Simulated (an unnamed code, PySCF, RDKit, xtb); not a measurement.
# Si2N2HF: a search for the lowest isomer, part 3 of 3

Given the formula Si2N2HF and nothing else, which arrangement of the atoms is the most stable in the gas at 298.15 K, and what are its properties?

xtb, the unnamed code and PySCF; isolated molecules.

## 15. Frequencies after a tight-binding relaxation (GFN2-xTB)

Input file start.xyz:

```xyz
6
c651a
F     -0.599339    -2.315244     1.406717
N     -0.114699     0.196714     0.679152
N     -1.753517    -1.395663    -1.067317
Si    -0.893403    -1.223559     0.253831
Si     0.596807     1.558069     1.029210
H     -2.219417    -2.258821    -1.313651
```

Command:

```
$ xtb start.xyz --gfn 2 --ohess tight
```

The program printed, cut to the lines that bear on the results:

```text
[...]
         ::                     SUMMARY                     ::
         :::::::::::::::::::::::::::::::::::::::::::::::::::::
         :: total energy             -14.592804872487 Eh    ::
         :: gradient norm              0.000109741359 Eh/a0 ::
         :: HOMO-LUMO gap              2.639537667452 eV    ::
         ::.................................................::
         :: SCC energy               -14.720150335785 Eh    ::
         :: -> isotropic ES            0.051683544732 Eh    ::
         :: -> anisotropic ES          0.014913909516 Eh    ::
         :: -> anisotropic XC         -0.018402178707 Eh    ::
         :: -> dispersion             -0.004629785415 Eh    ::
         :: repulsion energy           0.127345463298 Eh    ::
         :: add. restraining           0.000000000000 Eh    ::
         :: total charge              -0.000000000000 e     ::
         :::::::::::::::::::::::::::::::::::::::::::::::::::::
[...]
          | TOTAL ENERGY              -14.592804872524 Eh   |
          | TOTAL ENTHALPY            -14.563120456305 Eh   |
          | TOTAL FREE ENERGY         -14.602016627614 Eh   |
          | GRADIENT NORM               0.000108030454 Eh/α |
[...]
```

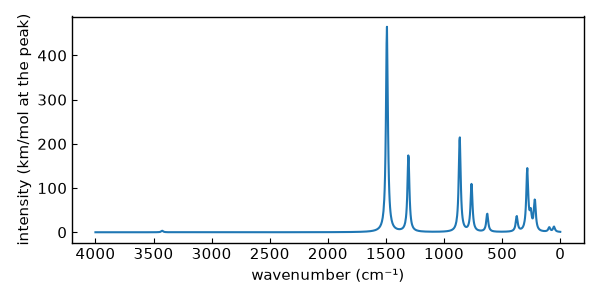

Harmonic infrared spectrum, unscaled, lines broadened by 10 cm⁻¹.

## 16. Electronic excitations (TD-CAM-B3LYP/def2-SVPD)

An in-house driver calls PySCF's response routines at TD-CAM-B3LYP/def2-SVPD; it has no typed input.

The program printed:

```text
coarse grid: 7080 points
cycle   1  E = -788.3271774786  dE =  4.845e-01  |g| = 8.700e-01  |ddm| = 3.966e+00
cycle   2  E = -788.0506882159  dE =  2.765e-01  |g| = 1.382e+00  |ddm| = 3.121e+00
cycle   3  E = -788.5013805899  dE = -4.507e-01  |g| = 1.655e-01  |ddm| = 1.922e+00
cycle   4  E = -788.5065427712  dE = -5.162e-03  |g| = 6.881e-02  |ddm| = 1.857e-01
cycle   5  E = -788.5074295099  dE = -8.867e-04  |g| = 1.631e-02  |ddm| = 7.730e-02
cycle   6  E = -788.5074844490  dE = -5.494e-05  |g| = 8.079e-03  |ddm| = 3.624e-02
cycle   7  E = -788.5075005315  dE = -1.608e-05  |g| = 2.478e-03  |ddm| = 1.193e-02
cycle   8  E = -788.5075026036  dE = -2.072e-06  |g| = 4.084e-04  |ddm| = 5.658e-03
final grid: 62816 points
cycle   9  E = -788.6024254484  dE = -7.152e-06  |g| = 2.662e-03  |ddm| = 1.746e-02
cycle  10  E = -788.6024232207  dE =  2.228e-06  |g| = 4.167e-03  |ddm| = 7.272e-03
cycle  11  E = -788.6024269849  dE = -3.764e-06  |g| = 1.567e-04  |ddm| = 4.105e-03
cycle  12  E = -788.6024269899  dE = -5.053e-09  |g| = 1.366e-04  |ddm| = 4.148e-04
cycle  13  E = -788.6024269945  dE = -4.605e-09  |g| = 3.226e-05  |ddm| = 1.809e-04
cycle  14  E = -788.6024269949  dE = -3.847e-10  |g| = 9.219e-06  |ddm| = 6.457e-05
converged SCF energy = -788.6024269949

Static polarisability (au): isotropic 67.214, principal 50.765 58.474 92.403

Singlet excitations
state   eV       nm        f      main configurations
  1   4.5999    269.5   0.00008   H->L+1 0.43, H-1->L 0.27, H-2->L 0.17
  2   4.6285    267.9   0.06411   H->L 0.76, H-2->L+1 0.09
  3   4.7175    262.8   0.00058   H->L+1 0.40, H-1->L 0.37, H-2->L 0.14
  4   5.1980    238.5   0.00161   H-2->L 0.57, H-1->L 0.20, H->L+2 0.14
  5   5.3467    231.9   0.04644   H->L+2 0.78, H-2->L 0.09
  6   5.4216    228.7   0.07687   H-1->L+1 0.57, H->L 0.12, H-4->L 0.10
  7   5.6485    219.5   0.02147   H-1->L+2 0.39, H-1->L+1 0.30, H-2->L+1 0.13
  8   5.8323    212.6   0.03945   H-1->L+2 0.38, H-2->L+1 0.24, H-4->L 0.18

Triplet excitations (Tamm-Dancoff, eV): 3.7904 4.2361 4.3285
```

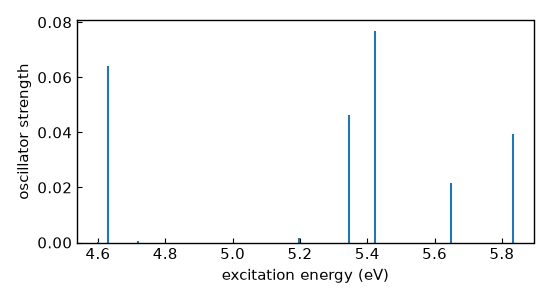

Vertical excitations as sticks.

The roots found:

| excited state | energy (eV) | strength |
| --- | --- | --- |
| 1 | 4.600 | 0.0001 |
| 2 | 4.628 | 0.0641 |
| 3 | 4.718 | 0.0006 |
| 4 | 5.198 | 0.0016 |
| 5 | 5.347 | 0.0464 |
| 6 | 5.422 | 0.0769 |
| 7 | 5.649 | 0.0215 |
| 8 | 5.832 | 0.0394 |

## 17. NMR shieldings (GIAO PBE0/pcSseg-1)

An in-house driver calls PySCF's response routines at GIAO PBE0/pcSseg-1; it has no typed input.

The program printed:

```text
coarse grid: 7080 points
cycle   1  E = -788.2529494166  dE =  5.744e-01  |g| = 9.297e-01  |ddm| = 2.595e+00
cycle   2  E = -787.1069496043  dE =  1.146e+00  |g| = 2.135e+00  |ddm| = 2.169e+00
cycle   3  E = -788.4112630206  dE = -1.304e+00  |g| = 3.967e-01  |ddm| = 1.846e+00
cycle   4  E = -788.4469868487  dE = -3.572e-02  |g| = 1.165e-01  |ddm| = 3.448e-01
cycle   5  E = -788.4488022569  dE = -1.815e-03  |g| = 3.728e-02  |ddm| = 1.056e-01
cycle   6  E = -788.4491949951  dE = -3.927e-04  |g| = 1.180e-02  |ddm| = 4.830e-02
cycle   7  E = -788.4492203575  dE = -2.536e-05  |g| = 7.033e-03  |ddm| = 1.263e-02
cycle   8  E = -788.4492318738  dE = -1.152e-05  |g| = 1.741e-03  |ddm| = 5.271e-03
cycle   9  E = -788.4492326258  dE = -7.520e-07  |g| = 2.066e-04  |ddm| = 1.345e-03
final grid: 62816 points
cycle  10  E = -788.4785392150  dE = -1.152e-05  |g| = 5.690e-03  |ddm| = 1.022e-02
cycle  11  E = -788.4785146121  dE =  2.460e-05  |g| = 1.161e-02  |ddm| = 1.040e-02
cycle  12  E = -788.4785461372  dE = -3.153e-05  |g| = 9.069e-04  |ddm| = 7.687e-03
cycle  13  E = -788.4785462538  dE = -1.165e-07  |g| = 4.317e-04  |ddm| = 8.150e-04
cycle  14  E = -788.4785462904  dE = -3.661e-08  |g| = 1.289e-04  |ddm| = 3.338e-04
cycle  15  E = -788.4785462936  dE = -3.233e-09  |g| = 4.806e-05  |ddm| = 9.882e-05
cycle  16  E = -788.4785462940  dE = -4.052e-10  |g| = 6.446e-06  |ddm| = 3.344e-05
converged SCF energy = -788.4785462940

GIAO shielding tensors (ppm)
atom      isotropic    diamagn.    paramagn.     s11        s22        s33       span
  0 F      279.744     470.617    -190.873    197.641    254.151    387.439    189.798
  1 N       45.461     322.958    -277.497   -126.731    -89.125    352.238    478.969
  2 N      177.579     317.938    -140.360     67.153    220.928    244.655    177.502
  3 Si     386.237     882.401    -496.164    214.690    328.409    615.613    400.922
  4 Si     297.626     880.479    -582.853      6.815     41.794    844.268    837.453
  5 H       28.108      28.751      -0.643     23.502     23.581     37.240     13.738
```

Isotropic shieldings, averaged over atoms that the bond graph makes equivalent (absolute, not shifts):

| atoms | shielding (ppm) |
| --- | --- |
| F1 | 279.7 |
| N2 | 45.5 |
| N3 | 177.6 |
| Si4 | 386.2 |
| Si5 | 297.6 |
| H6 | 28.11 |

## 18. The cation at the same geometry (PBE0/def2-TZVPD)

Input file input.yaml:

```yaml
crystal:
  periodic: [false, false, false]
  atoms:
    - {symbol: F, position_ang: [-0.599339, -2.315244, 1.406717]}
    - {symbol: "N", position_ang: [-0.114699, 0.196714, 0.679152]}
    - {symbol: "N", position_ang: [-1.753517, -1.395663, -1.067317]}
    - {symbol: Si, position_ang: [-0.893403, -1.223559, 0.253831]}
    - {symbol: Si, position_ang: [0.596807, 1.558069, 1.029210]}
    - {symbol: H, position_ang: [-2.219417, -2.258821, -1.313651]}
basis:
  gaussian: {orbitals: def2-TZVPD}
total_charge: 1
magnetization: {spin_polarized: true, initial_magnetization: 1}
hamiltonian: {xc: pbe0}
```

Command:

```
$ dft run input.yaml --threads 2 --pin off --max-ram 4350MiB --events-out events.jsonl --progress --plain --runs-dir runs
```

The program printed, cut to the lines that bear on the results:

```text
Warning: RAYON_NUM_THREADS=2 ignored (pool sized by the plan → 2); use --threads N
[... 2 set-up lines as earlier in the session ...]
[...]
1198 factors; their error is unknown
[...]
mean field -21450.83129724 eV, -788.3035102780 hartree, gradient 2.1e-5 eV, S^2 0.756532; 2 other end points of the search recorded, 0 dependent functions left out
reference -21450.83133275 eV, -788.3035115829 hartree; 26, 25 occupied and 183, 184 virtual orbitals, 1198 factors
Total energy: -21450.83133275 eV, -788.3035115829 hartree
```

Wall time 26 s (2 threads of Arm Neoverse V2, shared host); peak memory 0.94 GiB.

Difference from the parent: 9.17 eV.

## 19. The anion at the same geometry (PBE0/def2-TZVPD)

Edit input.yaml of step 18 so:

```diff
@@ -1 +1,4 @@
+basis:
+  gaussian:
+    orbitals: def2-TZVPD
 crystal:
@@ -9,6 +12,9 @@
     - {symbol: H, position_ang: [-2.219417, -2.258821, -1.313651]}
-basis:
-  gaussian: {orbitals: def2-TZVPD}
-total_charge: 1
-magnetization: {spin_polarized: true, initial_magnetization: 1}
-hamiltonian: {xc: pbe0}
+total_charge: -1
+magnetization:
+  spin_polarized: true
+  initial_magnetization: 1
+hamiltonian:
+  xc: {name: PBE0}
+scf:
+  lower_state_search: "off"
```

Command:

```
$ dft run input.yaml --threads 2 --pin off --max-ram 4350MiB --events-out events.jsonl --progress --plain --runs-dir runs
```

The program printed, cut to the lines that bear on the results:

```text
Warning: RAYON_NUM_THREADS=2 ignored (pool sized by the plan → 2); use --threads N
[... 2 set-up lines as earlier in the session ...]
[...]
1198 factors; their error is unknown
[...]
mean field -21460.79605803 eV, -788.6697084826 hartree, gradient 9.1e-6 eV, S^2 0.757449; 0 other end points of the search recorded, 0 dependent functions left out
reference -21460.79609603 eV, -788.6697098790 hartree; 27, 26 occupied and 182, 183 virtual orbitals, 1198 factors
Total energy: -21460.79609603 eV, -788.6697098790 hartree
Checks for a lower state left out: stability, starts, cluster_reference, orbital_swaps, neighbouring_geometries, increment
```

It took 7.5 s on 2 threads of Arm Neoverse V2, shared host; peak memory 0.6 GiB.

Parent less the species with the added electron: 0.79 eV.

## 20. The triplet at the same geometry (PBE0/def2-TZVPD)

Input file input.yaml:

```yaml
crystal:
  periodic: [false, false, false]
  atoms:
    - symbol: F
      position_ang: [-0.599339, -2.315244, 1.406717]
    - symbol: "N"
      position_ang: [-0.114699, 0.196714, 0.679152]
    - symbol: "N"
      position_ang: [-1.753517, -1.395663, -1.067317]
    - symbol: Si
      position_ang: [-0.893403, -1.223559, 0.253831]
    - symbol: Si
      position_ang: [0.596807, 1.558069, 1.029210]
    - symbol: H
      position_ang: [-2.219417, -2.258821, -1.313651]
basis:
  gaussian:
    orbitals: def2-TZVPD
magnetization:
  spin_polarized: true
  initial_magnetization: 2
hamiltonian:
  xc: {name: PBE0}
```

Command:

```
$ dft run input.yaml --threads 2 --pin off --max-ram 4350MiB --events-out events.jsonl --progress --plain --runs-dir runs
```

The program printed, cut to the lines that bear on the results:

```text
Warning: RAYON_NUM_THREADS=2 ignored (pool sized by the plan → 2); use --threads N
[... 2 set-up lines as earlier in the session ...]
[...]
1198 factors; their error is unknown
[...]
mean field -21456.37376339 eV, -788.5071921522 hartree, gradient 5.6e-6 eV, S^2 2.018310; 7 other end points of the search recorded, 0 dependent functions left out
reference -21456.37380205 eV, -788.5071935728 hartree; 27, 25 occupied and 182, 184 virtual orbitals, 1198 factors
Total energy: -21456.37380205 eV, -788.5071935728 hartree
```

Run time: 48 s. Hardware: 2 threads of Arm Neoverse V2, shared host; peak memory 0.94 GiB.

It lies 3.63 eV above the singlet.

## 21. Stability of the closed-shell solution (PBE0/def2-SVP)

Input file input.py:

```python
from pyscf import gto, dft

mol = gto.Mole()
mol.atom = '''
F   -0.599339  -2.315244   1.406717
N   -0.114699   0.196714   0.679152
N   -1.753517  -1.395663  -1.067317
Si  -0.893403  -1.223559   0.253831
Si   0.596807   1.558069   1.029210
H   -2.219417  -2.258821  -1.313651
'''
mol.basis = 'def2-svp'
mol.max_memory = 3100
mol.charge = 0
mol.verbose = 3
mol.build()

calc0 = dft.RKS(mol)
calc0.xc = 'pbe0'
calc0 = calc0.density_fit(auxbasis='def2-universal-jkfit')
calc0.grids.level = 3
calc0.max_cycle = 100
calc0.kernel()
if not calc0.converged:
    calc0 = calc0.newton().run(calc0.mo_coeff, calc0.mo_occ)

etot = calc0.e_tot
print('E = %.10f Eh' % etot)
mo_i, mo_e, stable_i, stable_e = calc0.stability(internal=True, external=True, return_status=True)
print('stable: internal', stable_i, 'external', stable_e)
```

Command:

```
$ OMP_NUM_THREADS=2 python input.py
```

The program printed:

```text
converged SCF energy = -788.164422928628
E = -788.1644229286 Eh
<class 'pyscf.df.df_jk.DFRKS'> wavefunction is stable in the internal stability analysis
<class 'pyscf.df.df_jk.DFRKS'> wavefunction is stable in the real -> complex stability analysis
<class 'pyscf.df.df_jk.DFRKS'> wavefunction is stable in the RHF/RKS -> UHF/UKS stability analysis
stable: internal True external True
```

## 22. What came out

The summary covers parts 1 to 3.

| quantity | value |
| --- | --- |
| lowest structure found | N=[Si](F)N=[Si], singlet, Cs |
| next finalist | N=[Si](F)N=[Si], singlet, 0.8 kcal/mol higher in G |
| share at equilibrium, among the finalists | 78.6 % |
| funnel | 88 starts, 53 minima at GFN2-xTB, 13 screening runs, 2 rescued, 3 relaxed, 3 ranked |
| harmonic wavenumbers, lowest and highest (B3LYP-D3(BJ)/6-311G**) | 96 and 3618 cm⁻¹ |
| rotational constants, same geometry | 0.2404, 0.06114, 0.04874 cm⁻¹ |
| dipole moment (PBE0/def2-TZVPD) | 3.82 D |
| HOMO energy (PBE0/def2-TZVPD) | -7.22 eV |
| LUMO energy (PBE0/def2-TZVPD) | -2.56 eV |
| HOMO–LUMO gap (PBE0/def2-TZVPD) | 4.65 eV |
| lowest excitation (TD-CAM-B3LYP/def2-SVPD) | 4.60 eV (f = 0.000) |
| strongest of the states computed, same level | 5.42 eV (f = 0.077) |
| lowest triplet excitation, same level, Tamm-Dancoff | 3.79 eV |
| vertical ionisation energy | 9.17 eV |
| vertical electron affinity | 0.79 eV |
| vertical triplet less singlet | +3.63 eV |

**Reading.** `N=[Si](F)N=[Si]` comes out lowest. The next finalist is drawn with the same bonds. At 0.8 kcal/mol the two aren't resolved. GFN2-xTB, HF/STO-3G, r2SCAN-D4/def2-SVP, B3LYP-D3(BJ)/6-311G**, HF/def2-SVP and MP2/def2-SVP already put its bonding pattern lowest among the structures in one piece. A large T1 diagnostic among the finalists warns that one reference determinant may not suffice. It concerns: the winner; the finalist N=[Si](F)N=[Si] (singlet); the finalist N=[Si]=N[Si]F (singlet). The search is not exhaustive (a finite list of starts, one conformer a finalist), so a lower isomer can't be ruled out. Patterns outside the rules of the enumeration were met only by chance.
